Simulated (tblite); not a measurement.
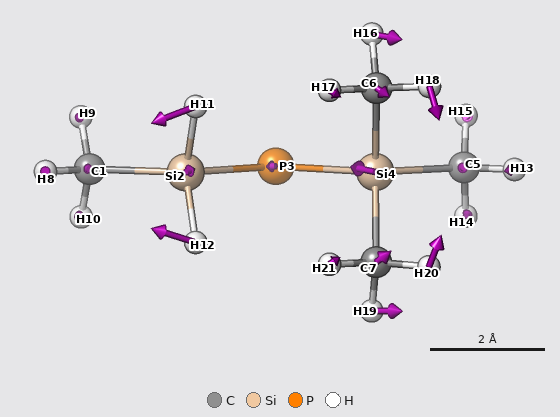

This is a relaxation of C4H14PSi2 (charge −1). The starting structure is drawn; purple arrows show the displacements, magnified 5 times. The two geometries are superimposed by the best rigid fit.

The picture is a ball-and-stick view, seen face on.

Theory: GFN2-xTB geometry optimisation, gas phase in tblite 0.8.0. 

Question: What happened in the run?

Answer: The largest moves after the best rigid fit, 0.18 Å, are those of H11 and H12. Largest moves by element: H 0.18 Å, Si 0.14 Å, C 0.07 Å, P 0.04 Å. Near-neighbour distances that change, for instance: P3–Si4 2.267 → 2.175 Å, Si4–C7 1.863 → 1.925 Å, Si2–P3 2.216 → 2.160 Å, Si4–C6 1.874 → 1.924 Å. Among the angles between lasting bonds that change: P3–Si2–H11 107.8° → 117.5°, P3–Si2–H12 108.7° → 117.5°, C6–Si4–C7 110.7° → 102.4°. The energy falls by 35.6 kJ/mol in 60 geometry steps.

Time and hardware: the GFN2-xTB geometry optimisation behind this (21 atoms in its input) took 0.48 s of wall time on one thread of Arm Neoverse V2, with a peak memory of 0.18 GiB. The host was shared with other jobs.
